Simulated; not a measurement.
**Cl4H3HfSi with multiplicity 2: reaction (atom abstraction by a radical)**

Wanted: the energy profile along the reaction (atom abstraction by a radical), from relaxed end points and a band of images. Meant to form: Cl2–Si6; to break: Hf1–Cl2. The start is a guess near the saddle point, from which both ends are pulled out.

Method: UKS PBE/def2-SVP.

### Step 1. Starting point

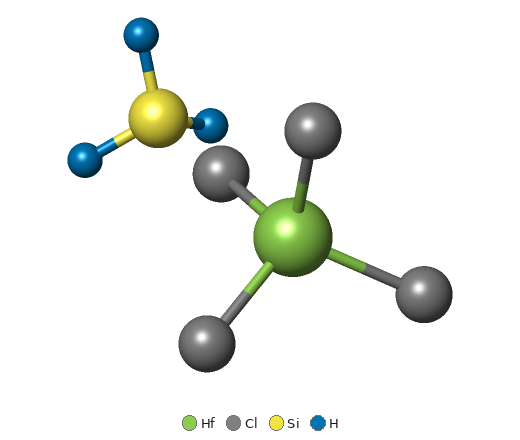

The starting structure, seen from a free direction (hafnium green, chlorine grey, silicon yellow, hydrogen blue).

As a file:

```xyz
9

Hf    0.0000    0.0000    0.0000
Cl    0.0000    0.0000    2.7700
Cl    2.3764    0.0000   -0.8392
Cl   -1.1869    2.0563   -0.8392
Cl   -1.1869   -2.0563   -0.8392
Si    0.0000    0.0000    5.2000
H    -0.7436   -1.1581    5.6874
H     1.3747   -0.0649    5.6874
H    -0.6311    1.2230    5.6874
```

### Step 2. Pulling towards end A

Springs on the bonds that form and break draw the guess towards this end; the thresholds are loose.

File input.yaml:

```yaml
crystal:
  periodic: [false, false, false]
  atoms:
    - { symbol: Hf, position_ang: [0.0, 0.0, 0.0] }
    - { symbol: Cl, position_ang: [0.0, 0.0, 2.77] }
    - { symbol: Cl, position_ang: [2.3764, 0.0, -0.8392] }
    - { symbol: Cl, position_ang: [-1.1869, 2.0563, -0.8392] }
    - { symbol: Cl, position_ang: [-1.1869, -2.0563, -0.8392] }
    - { symbol: Si, position_ang: [0.0, 0.0, 5.2] }
    - { symbol: H, position_ang: [-0.7436, -1.1581, 5.6874] }
    - { symbol: H, position_ang: [1.3747, -0.0649, 5.6874] }
    - { symbol: H, position_ang: [-0.6311, 1.223, 5.6874] }
magnetization:
  spin_polarized: true
  initial_magnetization: 1
basis:
  gaussian: { orbitals: def2-SVP }
hamiltonian:
  xc: pbe
relax:
  f_tol: 0.15
  max_steps: 25
  restrain:
    - { distance: [1, 5], at: 3.33, k: 30.0 }
    - { distance: [0, 1], at: 2.52, k: 30.0 }
```

Started as:

```console
$ dft run input.yaml --threads 4 --pin off --max-ram 5120MiB --backend cpu --events-out ev --progress --plain --runs-dir out
```

Standard output:

```text
Warning: RAYON_NUM_THREADS=4 ignored (pool sized by the plan → 4); use --threads N
The last accepted step is kept in <dir> (removed where the run ends without a failure and the disk answers)
Engine: dft, x86_64-unknown-linux-gnu
Functional definition: PBE
  parameter kappa = 0.804
  parameter beta = 0.06672455060314922
  exchange = pbe_x(kappa = kappa, mu = beta*pi^2/3)
  correlation = pbe_c(beta = beta)
1464 factors; their error is unknown
mean field evaluation 1: about -59283.8739 eV, gradient 2.1e1 eV
mean field evaluation 2: about -59202.3350 eV, gradient 1.3e2 eV
mean field evaluation 4: about -59286.7090 eV, gradient 6.5e0 eV
mean field evaluation 8: about -59287.1131 eV, gradient 1.0e-1 eV
mean field evaluation 16: about -59286.9832 eV, gradient 5.6e-4 eV
mean field evaluation 32: about -59286.9150 eV, gradient 2.6e0 eV
mean field -59286.98324217 eV, -2178.7564479891 hartree, gradient 7.2e-6 eV, S^2 0.754739; 6 other end points of the search recorded, 0 dependent functions left out
the calculation of the forces begins
reference -59286.98332048 eV, -2178.7564508670 hartree; 49, 48 occupied and 88, 89 virtual orbitals, 1464 factors
relax step   1: F+E_penalty+E_count = -59286.98324217 eV  Δ(F+E_penalty+E_count) = +0.000e0 eV  max|allowed force component| = 1.939e0 eV/Å  E_restraint = 13.08750000 eV  max|allowed force component, restraints' pulls added| = 3.519e1 eV/Å  Δτ_max = 0.0000 Å  (135 SCF iters, accepted)
  distance Cl 1 - Si 5 = 2.4300 Å
  distance Hf 0 - Cl 1 = 2.7700 Å
these checks for a lower state are left out or cut short: starts, cluster_reference, orbital_swaps, neighbouring_geometries, increment
1464 factors; their error is unknown
mean field -59287.35146515 eV, -2178.7699799342 hartree, gradient 1.9e-5 eV, S^2 0.754381; 0 other end points of the search recorded, 0 dependent functions left out
the calculation of the forces begins
reference -59287.35154416 eV, -2178.7699828378 hartree; 49, 48 occupied and 88, 89 virtual orbitals, 1464 factors
relax step   2: F+E_penalty+E_count = -59287.35146515 eV  Δ(F+E_penalty+E_count) = -3.682e-1 eV  max|allowed force component| = 1.838e0 eV/Å  E_restraint = 4.74164759 eV  max|allowed force component, restraints' pulls added| = 2.027e1 eV/Å  Δτ_max = 0.1948 Å  (45 SCF iters, accepted)
  distance Cl 1 - Si 5 = 2.7707 Å
  distance Hf 0 - Cl 1 = 2.5776 Å
these checks for a lower state are left out or cut short: starts, cluster_reference, orbital_swaps, neighbouring_geometries, increment
1464 factors; their error is unknown
mean field evaluation 64: about -59288.0447 eV, gradient 3.0e-1 eV
mean field -59287.91785181 eV, -2178.7907942599 hartree, gradient 3.0e-5 eV, S^2 0.753905; 0 other end points of the search recorded, 0 dependent functions left out
the calculation of the forces begins
reference -59287.91793144 eV, -2178.7907971862 hartree; 49, 48 occupied and 88, 89 virtual orbitals, 1464 factors
relax step   3: F+E_penalty+E_count = -59287.91785181 eV  Δ(F+E_penalty+E_count) = -5.664e-1 eV  max|allowed force component| = 1.295e0 eV/Å  E_restraint = 0.69223244 eV  max|allowed force component, restraints' pulls added| = 5.290e0 eV/Å  Δτ_max = 0.1948 Å  (38 SCF iters, accepted)
  distance Cl 1 - Si 5 = 3.1324 Å
  distance Hf 0 - Cl 1 = 2.4357 Å
these checks for a lower state are left out or cut short: starts, cluster_reference, orbital_swaps, neighbouring_geometries, increment
1464 factors; their error is unknown
mean field -59288.13199236 eV, -2178.7986637801 hartree, gradient 1.8e-5 eV, S^2 0.753629; 0 other end points of the search recorded, 0 dependent functions left out
the calculation of the forces begins
reference -59288.13207212 eV, -2178.7986667113 hartree; 49, 48 occupied and 88, 89 virtual orbitals, 1464 factors
relax step   4: F+E_penalty+E_count = -59288.13199236 eV  Δ(F+E_penalty+E_count) = -2.141e-1 eV  max|allowed force component| = 2.444e0 eV/Å  E_restraint = 0.03258194 eV  max|allowed force component, restraints' pulls added| = 1.050e0 eV/Å  Δτ_max = 0.1902 Å  (37 SCF iters, accepted)
  distance Cl 1 - Si 5 = 3.3264 Å
  distance Hf 0 - Cl 1 = 2.4735 Å
these checks for a lower state are left out or cut short: starts, cluster_reference, orbital_swaps, neighbouring_geometries, increment
1464 factors; their error is unknown
mean field -59288.26057019 eV, -2178.8033889282 hartree, gradient 1.7e-5 eV, S^2 0.752240; 0 other end points of the search recorded, 0 dependent functions left out
the calculation of the forces begins
reference -59288.26065052 eV, -2178.8033918800 hartree; 49, 48 occupied and 88, 89 virtual orbitals, 1464 factors
relax step   5: F+E_penalty+E_count = -59288.26057019 eV  Δ(F+E_penalty+E_count) = -1.286e-1 eV  max|allowed force component| = 1.844e0 eV/Å  E_restraint = 0.03162017 eV  max|allowed force component, restraints' pulls added| = 6.851e-1 eV/Å  Δτ_max = 0.2000 Å  (37 SCF iters, accepted)
  distance Cl 1 - Si 5 = 3.3301 Å
  distance Hf 0 - Cl 1 = 2.4741 Å
these checks for a lower state are left out or cut short: starts, cluster_reference, orbital_swaps, neighbouring_geometries, increment
1464 factors; their error is unknown
mean field -59288.29099978 eV, -2178.8045071951 hartree, gradient 7.8e-6 eV, S^2 0.752704; 0 other end points of the search recorded, 0 dependent functions left out
the calculation of the forces begins
reference -59288.29107996 eV, -2178.8045101413 hartree; 49, 48 occupied and 88, 89 virtual orbitals, 1464 factors
relax step   6: F+E_penalty+E_count = -59288.29099978 eV  Δ(F+E_penalty+E_count) = -3.043e-2 eV  max|allowed force component| = 1.503e0 eV/Å  E_restraint = 0.03647802 eV  max|allowed force component, restraints' pulls added| = 1.979e-1 eV/Å  Δτ_max = 0.0840 Å  (38 SCF iters, accepted)
  distance Cl 1 - Si 5 = 3.3355 Å
  distance Hf 0 - Cl 1 = 2.4710 Å
these checks for a lower state are left out or cut short: starts, cluster_reference, orbital_swaps, neighbouring_geometries, increment
1464 factors; their error is unknown
mean field evaluation 96: about -59288.2988 eV, gradient 2.2e-1 eV
mean field -59288.29889501 eV, -2178.8047973394 hartree, gradient 1.9e-5 eV, S^2 0.752458; 0 other end points of the search recorded, 0 dependent functions left out
the calculation of the forces begins
reference -59288.29897521 eV, -2178.8048002866 hartree; 49, 48 occupied and 88, 89 virtual orbitals, 1464 factors
relax step   7: F+E_penalty+E_count = -59288.29889501 eV  Δ(F+E_penalty+E_count) = -7.895e-3 eV  max|allowed force component| = 1.509e0 eV/Å  E_restraint = 0.03311534 eV  max|allowed force component, restraints' pulls added| = 4.021e-2 eV/Å  Δτ_max = 0.0484 Å  (33 SCF iters, accepted)
  distance Cl 1 - Si 5 = 3.3338 Å
  distance Hf 0 - Cl 1 = 2.4732 Å
1464 factors; their error is unknown
mean field evaluation 128: about -59288.0486 eV, gradient 5.1e0 eV
mean field -59288.29889501 eV, -2178.8047973394 hartree, gradient 1.9e-5 eV, S^2 0.752458; 3 other end points of the search recorded, 0 dependent functions left out
the calculation of the forces begins
reference -59288.29897521 eV, -2178.8048002866 hartree; 49, 48 occupied and 88, 89 virtual orbitals, 1464 factors
Total energy: -59288.29897521 eV, -2178.8048002866 hartree
Atom 0 at     0.000515     0.000008    -0.245232 Å, force     0.000455    -0.000003     1.397227 eV/Å
Atom 1 at     0.002191    -0.000014     2.227933 Å, force    -0.002291     0.000045    -1.509053 eV/Å
Atom 2 at     2.196795     0.000199    -1.036174 Å, force    -0.005674    -0.000045    -0.003040 eV/Å
Atom 3 at    -1.098336     1.901054    -1.037529 Å, force     0.003734    -0.003079    -0.000925 eV/Å
Atom 4 at    -1.098103    -1.901201    -1.037467 Å, force     0.003777     0.003085    -0.000977 eV/Å
Atom 5 at     0.000096    -0.000038     5.561711 Å, force     0.000686     0.000012     0.104540 eV/Å
Atom 6 at    -0.772576    -1.202522     6.026674 Å, force    -0.022118    -0.034242     0.004137 eV/Å
Atom 7 at     1.427397    -0.067660     6.028102 Å, force     0.040211    -0.001910     0.003975 eV/Å
Atom 8 at    -0.655378     1.270174     6.026583 Å, force    -0.018778     0.036137     0.004117 eV/Å
Dipole moment:    -0.000191    -0.000001    -0.157081 e Å
```

Wall time 26 s (4 threads of AMD EPYC 7R43 (Zen 3), shared host); peak memory 0.3 GiB.

The steps of the relaxation:

| step | energy from step 1 (eV) | largest force component (eV/Å) |
| --- | --- | --- |
| 1 | 0.0000 | 1.9386 |
| 2 | -0.3682 | 1.8380 |
| 3 | -0.9346 | 1.2952 |
| 4 | -1.1488 | 2.4440 |
| 5 | -1.2773 | 1.8445 |
| 6 | -1.3078 | 1.5033 |
| 7 | -1.3157 | 1.5091 |

Step 1 is the start. Energies and forces in the table leave out the springs, which the log lists apart; the run stops on the force with the springs' pull added.

After: Bond lengths: Hf1–Cl2 2.473 Å, Hf1–Cl3 2.334 Å, Hf1–Cl4 2.334 Å, Hf1–Cl5 2.334 Å, Si6–H7 1.503 Å, Si6–H8 1.503 Å, Si6–H9 1.503 Å. Angles: Cl2–Hf1–Cl3 109.8°, Cl2–Hf1–Cl4 109.9°, Cl2–Hf1–Cl5 109.9°, Cl3–Hf1–Cl4 109.1°, Cl3–Hf1–Cl5 109.1°, Cl4–Hf1–Cl5 109.1°, H7–Si6–H8 110.9°, H7–Si6–H9 110.9°, H8–Si6–H9 110.9°.

Pairs that crossed the distance rule for bonds on the way: moved apart Cl2–Si6.

### Step 3. Relaxing end A

It starts where the restrained run ended.

File input.yaml:

```yaml
crystal:
  periodic: [false, false, false]
  atoms:
    - { symbol: Hf, position_ang: [0.000515, 8.0e-06, -0.245232] }
    - { symbol: Cl, position_ang: [0.002191, -1.4e-05, 2.227933] }
    - { symbol: Cl, position_ang: [2.196795, 0.000199, -1.036174] }
    - { symbol: Cl, position_ang: [-1.098336, 1.901054, -1.037529] }
    - { symbol: Cl, position_ang: [-1.098103, -1.901201, -1.037467] }
    - { symbol: Si, position_ang: [9.6e-05, -3.8e-05, 5.561711] }
    - { symbol: H, position_ang: [-0.772576, -1.202522, 6.026674] }
    - { symbol: H, position_ang: [1.427397, -0.06766, 6.028102] }
    - { symbol: H, position_ang: [-0.655378, 1.270174, 6.026583] }
magnetization:
  spin_polarized: true
  initial_magnetization: 1
basis:
  gaussian: { orbitals: def2-SVP }
hamiltonian:
  xc: pbe
relax:
  f_tol: 0.03
  max_steps: 50
output:
  orbitals: {}
```

Started as:

```console
$ dft run input.yaml --threads 4 --pin off --max-ram 5120MiB --backend cpu --events-out ev --progress --plain --runs-dir out
```

Standard output, shortened:

```text
Warning: RAYON_NUM_THREADS=4 ignored (pool sized by the plan → 4); use --threads N
[...]
[... 1 set-up line as earlier in the session ...]
[...]
1464 factors; their error is unknown
[...]
mean field -59288.29889584 eV, -2178.8047973698 hartree, gradient 2.1e-5 eV, S^2 0.752458; 2 other end points of the search recorded, 0 dependent functions left out
[...]
reference -59288.29897604 eV, -2178.8048003170 hartree; 49, 48 occupied and 88, 89 virtual orbitals, 1464 factors
[...]
Atom 4 at    -1.102921    -1.912425    -1.203300 Å, force     0.001510     0.002619    -0.002717 eV/Å
Atom 5 at     0.000126    -0.000045     5.820904 Å, force     0.000029     0.000001    -0.014819 eV/Å
Atom 6 at    -0.775111    -1.206455     6.274107 Å, force    -0.006873    -0.010704     0.006261 eV/Å
Atom 7 at     1.432101    -0.067887     6.275504 Å, force     0.012680    -0.000597     0.006261 eV/Å
Atom 8 at    -0.657530     1.274325     6.273986 Å, force    -0.005835     0.011300     0.006257 eV/Å
Dipole moment:    -0.000178    -0.000002    -0.009335 e Å
```

It took 17 s on 4 threads of AMD EPYC 7R43 (Zen 3), shared host; peak memory 0.27 GiB.

Step by step:

| step | energy from step 1 (eV) | largest force component (eV/Å) |
| --- | --- | --- |
| 1 | 0.0000 | 1.5090 |
| 2 | -0.0705 | 1.3468 |
| 3 | -0.1231 | 0.2721 |
| 4 | -0.1304 | 0.0422 |
| 5 | -0.1309 | 0.0148 |

Step 1 is the start.

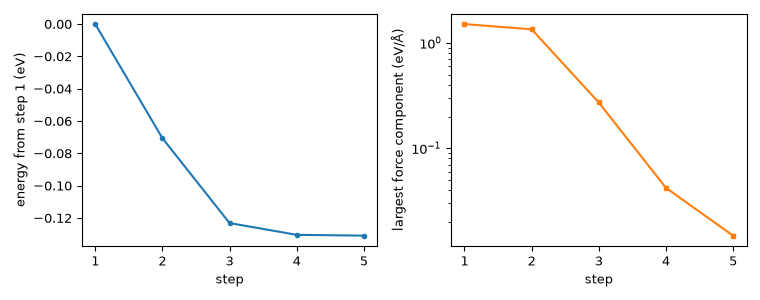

Energy and largest force along the relaxation.

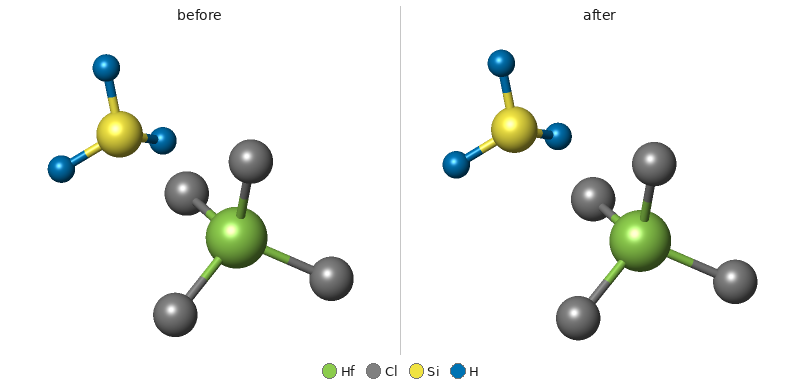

The structure before (left) and after (right), drawn at the same scale.

After: Bond lengths: Hf1–Cl2 2.341 Å, Hf1–Cl3 2.339 Å, Hf1–Cl4 2.339 Å, Hf1–Cl5 2.339 Å, Si6–H7 1.504 Å, Si6–H8 1.504 Å, Si6–H9 1.504 Å. Angles: Cl2–Hf1–Cl3 109.3°, Cl2–Hf1–Cl4 109.3°, Cl2–Hf1–Cl5 109.3°, Cl3–Hf1–Cl4 109.6°, Cl3–Hf1–Cl5 109.6°, Cl4–Hf1–Cl5 109.7°, H7–Si6–H8 111.3°, H7–Si6–H9 111.3°, H8–Si6–H9 111.3°.

### Step 4. A restrained relaxation towards end B

Springs on the bonds that form and break draw the guess towards this end; the thresholds are loose.

File input.yaml:

```yaml
crystal:
  periodic: [false, false, false]
  atoms:
    - { symbol: Hf, position_ang: [0.0, 0.0, 0.0] }
    - { symbol: Cl, position_ang: [0.0, 0.0, 2.77] }
    - { symbol: Cl, position_ang: [2.3764, 0.0, -0.8392] }
    - { symbol: Cl, position_ang: [-1.1869, 2.0563, -0.8392] }
    - { symbol: Cl, position_ang: [-1.1869, -2.0563, -0.8392] }
    - { symbol: Si, position_ang: [0.0, 0.0, 5.2] }
    - { symbol: H, position_ang: [-0.7436, -1.1581, 5.6874] }
    - { symbol: H, position_ang: [1.3747, -0.0649, 5.6874] }
    - { symbol: H, position_ang: [-0.6311, 1.223, 5.6874] }
magnetization:
  spin_polarized: true
  initial_magnetization: 1
basis:
  gaussian: { orbitals: def2-SVP }
hamiltonian:
  xc: pbe
relax:
  f_tol: 0.15
  max_steps: 25
  restrain:
    - { distance: [1, 5], at: 2.13, k: 30.0 }
    - { distance: [0, 1], at: 3.72, k: 30.0 }
```

Started as:

```console
$ dft run input.yaml --threads 4 --pin off --max-ram 5120MiB --backend cpu --events-out ev --progress --plain --runs-dir out
```

Standard output:

```text
Warning: RAYON_NUM_THREADS=4 ignored (pool sized by the plan → 4); use --threads N
[... 7 set-up lines as earlier in the session ...]
1464 factors; their error is unknown
mean field evaluation 1: about -59283.8739 eV, gradient 2.1e1 eV
mean field evaluation 2: about -59202.3350 eV, gradient 1.3e2 eV
mean field evaluation 4: about -59286.7090 eV, gradient 6.5e0 eV
mean field evaluation 8: about -59287.1131 eV, gradient 1.0e-1 eV
mean field evaluation 16: about -59286.9832 eV, gradient 5.6e-4 eV
mean field evaluation 32: about -59286.9150 eV, gradient 2.6e0 eV
mean field -59286.98324217 eV, -2178.7564479891 hartree, gradient 7.2e-6 eV, S^2 0.754739; 6 other end points of the search recorded, 0 dependent functions left out
the calculation of the forces begins
reference -59286.98332048 eV, -2178.7564508670 hartree; 49, 48 occupied and 88, 89 virtual orbitals, 1464 factors
relax step   1: F+E_penalty+E_count = -59286.98324217 eV  Δ(F+E_penalty+E_count) = +0.000e0 eV  max|allowed force component| = 1.939e0 eV/Å  E_restraint = 14.88750000 eV  max|allowed force component, restraints' pulls added| = 3.681e1 eV/Å  Δτ_max = 0.0000 Å  (135 SCF iters, accepted)
  distance Cl 1 - Si 5 = 2.4300 Å
  distance Hf 0 - Cl 1 = 2.7700 Å
these checks for a lower state are left out or cut short: starts, cluster_reference, orbital_swaps, neighbouring_geometries, increment
1464 factors; their error is unknown
mean field -59287.44344266 eV, -2178.7733600454 hartree, gradient 1.9e-5 eV, S^2 0.753081; 0 other end points of the search recorded, 0 dependent functions left out
the calculation of the forces begins
reference -59287.44352042 eV, -2178.7733629030 hartree; 49, 48 occupied and 88, 89 virtual orbitals, 1464 factors
relax step   2: F+E_penalty+E_count = -59287.44344266 eV  Δ(F+E_penalty+E_count) = -4.602e-1 eV  max|allowed force component| = 1.531e0 eV/Å  E_restraint = 4.97357566 eV  max|allowed force component, restraints' pulls added| = 2.047e1 eV/Å  Δτ_max = 0.1932 Å  (43 SCF iters, accepted)
  distance Cl 1 - Si 5 = 2.2262 Å
  distance Hf 0 - Cl 1 = 3.1523 Å
these checks for a lower state are left out or cut short: starts, cluster_reference, orbital_swaps, neighbouring_geometries, increment
1464 factors; their error is unknown
mean field evaluation 64: about -59287.8995 eV, gradient 1.3e-1 eV
mean field -59287.76874312 eV, -2178.7853146166 hartree, gradient 1.4e-5 eV, S^2 0.752578; 0 other end points of the search recorded, 0 dependent functions left out
the calculation of the forces begins
reference -59287.76882053 eV, -2178.7853174615 hartree; 49, 48 occupied and 88, 89 virtual orbitals, 1464 factors
relax step   3: F+E_penalty+E_count = -59287.76874312 eV  Δ(F+E_penalty+E_count) = -3.253e-1 eV  max|allowed force component| = 7.933e-1 eV/Å  E_restraint = 0.70648199 eV  max|allowed force component, restraints' pulls added| = 7.115e0 eV/Å  Δτ_max = 0.1949 Å  (36 SCF iters, accepted)
  distance Cl 1 - Si 5 = 2.0781 Å
  distance Hf 0 - Cl 1 = 3.5093 Å
these checks for a lower state are left out or cut short: starts, cluster_reference, orbital_swaps, neighbouring_geometries, increment
1464 factors; their error is unknown
mean field -59287.88093000 eV, -2178.7894374084 hartree, gradient 1.2e-5 eV, S^2 0.752482; 0 other end points of the search recorded, 0 dependent functions left out
the calculation of the forces begins
reference -59287.88100727 eV, -2178.7894402481 hartree; 49, 48 occupied and 88, 89 virtual orbitals, 1464 factors
relax step   4: F+E_penalty+E_count = -59287.88093000 eV  Δ(F+E_penalty+E_count) = -1.122e-1 eV  max|allowed force component| = 3.911e-1 eV/Å  E_restraint = 0.00012663 eV  max|allowed force component, restraints' pulls added| = 3.040e-1 eV/Å  Δτ_max = 0.1997 Å  (35 SCF iters, accepted)
  distance Cl 1 - Si 5 = 2.1271 Å
  distance Hf 0 - Cl 1 = 3.7199 Å
these checks for a lower state are left out or cut short: starts, cluster_reference, orbital_swaps, neighbouring_geometries, increment
1464 factors; their error is unknown
mean field -59287.90783481 eV, -2178.7904261418 hartree, gradient 2.6e-5 eV, S^2 0.752549; 0 other end points of the search recorded, 0 dependent functions left out
the calculation of the forces begins
reference -59287.90791133 eV, -2178.7904289541 hartree; 49, 48 occupied and 88, 89 virtual orbitals, 1464 factors
relax step   5: F+E_penalty+E_count = -59287.90783481 eV  Δ(F+E_penalty+E_count) = -2.690e-2 eV  max|allowed force component| = 2.768e-1 eV/Å  E_restraint = 0.00156615 eV  max|allowed force component, restraints' pulls added| = 1.045e-1 eV/Å  Δτ_max = 0.1266 Å  (35 SCF iters, accepted)
  distance Cl 1 - Si 5 = 2.1205 Å
  distance Hf 0 - Cl 1 = 3.7162 Å
1464 factors; their error is unknown
mean field evaluation 96: about -59287.9078 eV, gradient 2.1e-1 eV
mean field -59287.90783481 eV, -2178.7904261418 hartree, gradient 2.6e-5 eV, S^2 0.752549; 1 other end points of the search recorded, 0 dependent functions left out
the calculation of the forces begins
reference -59287.90791133 eV, -2178.7904289541 hartree; 49, 48 occupied and 88, 89 virtual orbitals, 1464 factors
Total energy: -59287.90791133 eV, -2178.7904289541 hartree
Atom 0 at     0.002151    -0.000004    -0.640953 Å, force    -0.002963     0.000010     0.028887 eV/Å
Atom 1 at    -0.002408     0.000015     3.075286 Å, force     0.000835    -0.000005     0.276829 eV/Å
Atom 2 at     2.342281    -0.000139    -0.715247 Å, force     0.062904    -0.000004     0.010180 eV/Å
Atom 3 at    -1.168277     2.026930    -0.705160 Å, force    -0.030301     0.052480     0.009460 eV/Å
Atom 4 at    -1.168513    -2.026802    -0.705173 Å, force    -0.030307    -0.052486     0.009462 eV/Å
Atom 5 at    -0.000934    -0.000003     5.195784 Å, force     0.000659     0.000166    -0.256236 eV/Å
Atom 6 at    -0.769766    -1.198394     5.670536 Å, force     0.016459     0.025793    -0.026066 eV/Å
Atom 7 at     1.421854    -0.066952     5.669045 Å, force    -0.031318     0.001447    -0.026386 eV/Å
Atom 8 at    -0.653788     1.265348     5.670482 Å, force     0.014032    -0.027401    -0.026130 eV/Å
Dipole moment:     0.000430    -0.000008     0.530537 e Å
```

It took 19 s on 4 threads of AMD EPYC 7R43 (Zen 3), shared host; peak memory 0.31 GiB.

The steps of the relaxation:

| step | energy from step 1 (eV) | largest force component (eV/Å) |
| --- | --- | --- |
| 1 | 0.0000 | 1.9386 |
| 2 | -0.4602 | 1.5310 |
| 3 | -0.7855 | 0.7933 |
| 4 | -0.8977 | 0.3911 |
| 5 | -0.9246 | 0.2768 |

Step 1 is the start. Energies and forces in the table leave out the springs, which the log lists apart; the run stops on the force with the springs' pull added.

After: Bond lengths: Hf1–Cl3 2.341 Å, Hf1–Cl4 2.341 Å, Hf1–Cl5 2.341 Å, Cl2–Si6 2.120 Å, Si6–H7 1.501 Å, Si6–H8 1.501 Å, Si6–H9 1.501 Å. Angles: Cl3–Hf1–Cl4 119.9°, Cl3–Hf1–Cl5 119.9°, Cl4–Hf1–Cl5 119.9°, Cl2–Si6–H7 108.4°, Cl2–Si6–H8 108.4°, Cl2–Si6–H9 108.4°, H7–Si6–H8 110.5°, H7–Si6–H9 110.5°, H8–Si6–H9 110.5°.

Pairs that crossed the distance rule for bonds on the way: moved apart Hf1–Cl2.

(Part 1 of 3 ends here.)
